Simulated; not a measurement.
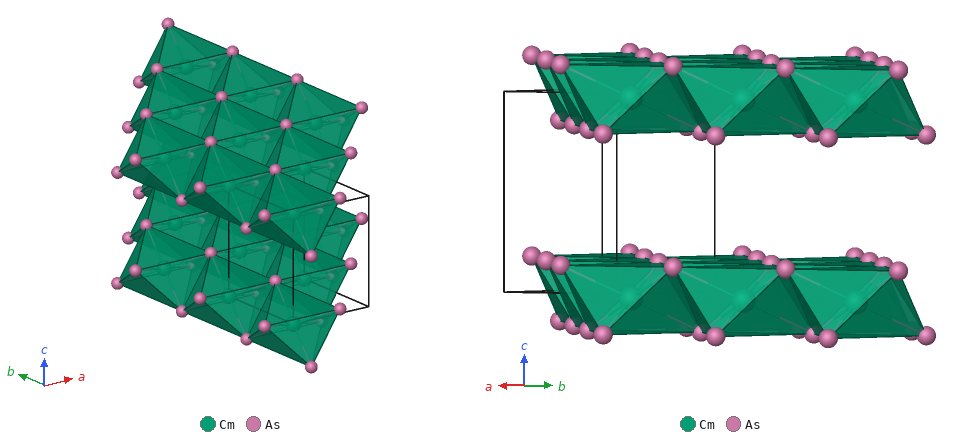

Polyhedra are drawn about Cm (bonds: As–Cm below 3.1 Å); other atoms are plain spheres. Two views of the same piece.

The compound is CmAs₂ (space group P-3m1, No. 164), taken as the geometry relaxed at fixed volume with DFT PBEsol, scalar-relativistic, plane waves, PAW; the starting structure was generated, so it need not be a known form of this composition.

What figure surrounds each Cm atom, and what does it share with the other drawn polyhedra?

Answer. Cm: CmAs6 octahedron, sharing edges with six neighbours.

What is the connectivity of the polyhedra: isolated, groups, chains, layers or framework?

Answer. They form layers of edge-sharing octahedra parallel to (001).

How far apart are the centres of linked polyhedra?

Answer. Centre to centre across a shared edge: 4.35 Å.

A run of the PBEsol fixed-volume relaxation behind this (3 atoms in its input) needed 38 s on 4 threads of Arm Neoverse N1. The host was shared with other jobs. The program was a development build.
